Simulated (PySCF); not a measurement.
**C5H13ClSi (SMILES CC[SiH](CC)CCl): density, localisation and related maps**

Input

```
{"job": {"kind": "nmr", "xc": "PBE0", "basis": "pcSseg-1"}, "charge": 0, "multiplicity": 1}
C     -2.234584    -1.105704     1.139057
C     -1.846673     0.115587     0.312253
Si    -0.172953    -0.085275    -0.572290
C      1.257041    -0.238802     0.677676
C      2.632757    -0.336488     0.023771
C      0.119300     1.461563    -1.670006
Cl     0.226054     2.908595    -0.631324
H     -1.493317    -1.298674     1.910398
H     -2.303009    -1.987746     0.507225
H     -3.198029    -0.956337     1.623305
H     -2.628813     0.306391    -0.424428
H     -1.818281     0.989585     0.965367
H     -0.191389    -1.236254    -1.494563
H      1.098791    -1.121393     1.299307
H      1.249755     0.620388     1.351558
H      3.409082    -0.459136     0.777097
H      2.851189     0.565438    -0.542019
H      2.677890    -1.184659    -0.655420
H      1.050148     1.410254    -2.227918
H     -0.690108     1.643345    -2.372081
```

Command:

```sh
OMP_NUM_THREADS=1 python probes_run.py task.json out
```

Geometry: GFN2-xTB.

Level of theory: PySCF 2.14.0, PBE0/pcSseg-1, SCF density, gas phase, non-relativistic.

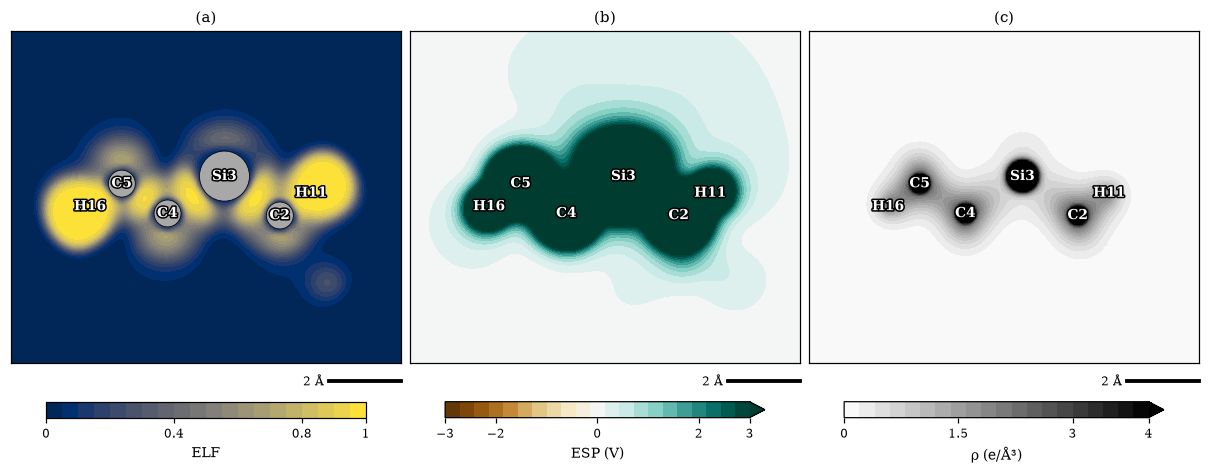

Figure 1. (a) ELF; (b) electrostatic potential; (c) total electron density on the plane of atoms Si3, C4 and C5. Grey discs cover the atomic cores in the ELF map.

### What do the fields say about this system?

- Atoms in the plane: C, Si and H.
- C–C (1.53 Å): ρ at the midpoint is about 1.6 e/Å³; the ELF peaks at about 0.95 between the atoms, as expected for a shared electron pair.
- C–Si (1.90 Å): the density is about 0.93 e/Å³ at the midpoint; the ELF peaks at about 0.95 between the atoms: a covalent bond.
- C–H (1.09 Å): the density is about 1.9 e/Å³ at the midpoint; the ELF climbs to about 1 towards the hydrogen, as it does in any bond to H: an ordinary covalent bond to hydrogen.
- The potential has no marked negative region in this plane.

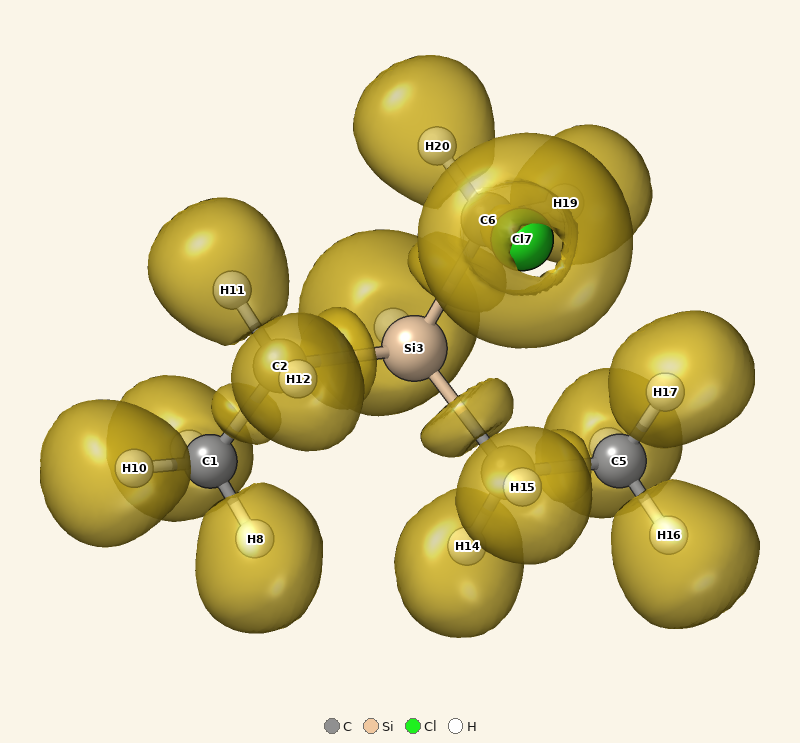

Figure 2. Isosurface of the electron localisation function at 0.8 (yellow), seen at a tilt. Core shells and regions of very low density are left out.

### Describe the localisation domains.

At this value the surface marks out two regions between bonded C–C atoms (shared pairs), one region between bonded C–Cl atoms (shared pairs), three regions between bonded C–Si atoms (shared pairs), 13 regions around hydrogen nuclei and one ring or bowl of non-bonding electrons around Cl. Profiles from the grid: C–Cl (1.78 Å): the ELF peaks at about 0.90 between the atoms, as expected for localised, covalent bonding.

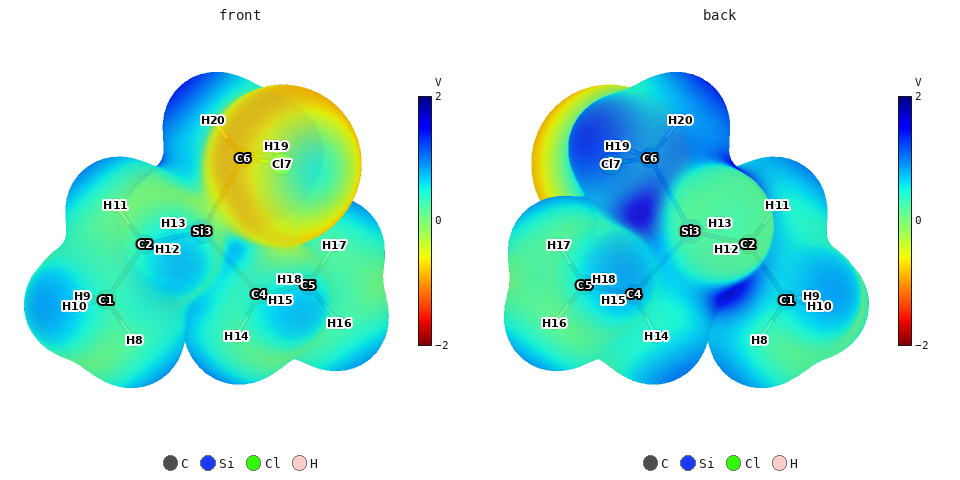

Figure 3. The molecular electrostatic potential painted on the density surface at 0.004 e/bohr³, seen from the front and from behind; the colour scale runs from red (negative) to blue (positive).

### Which sites attract a positive test charge, and which a negative one?

A positive charge is drawn to the negative regions and a negative charge to the positive ones. The most negative region (about −0.8 V) lies over Cl7, the most positive (about +1.5 V) over Si3. Cl7 shows a σ-hole: about +0.4 V at the tip opposite its bond, against about −0.5 V on its flanks.

### How polar is the molecule by this calculation?

Its dipole moment is 1.62 D.

The PBE0/pcSseg-1 NMR shielding run behind this (20 atoms in its input) took 41 s of wall time on one thread of Arm Neoverse V1, with a peak memory of 0.88 GiB. The host was shared with other jobs.
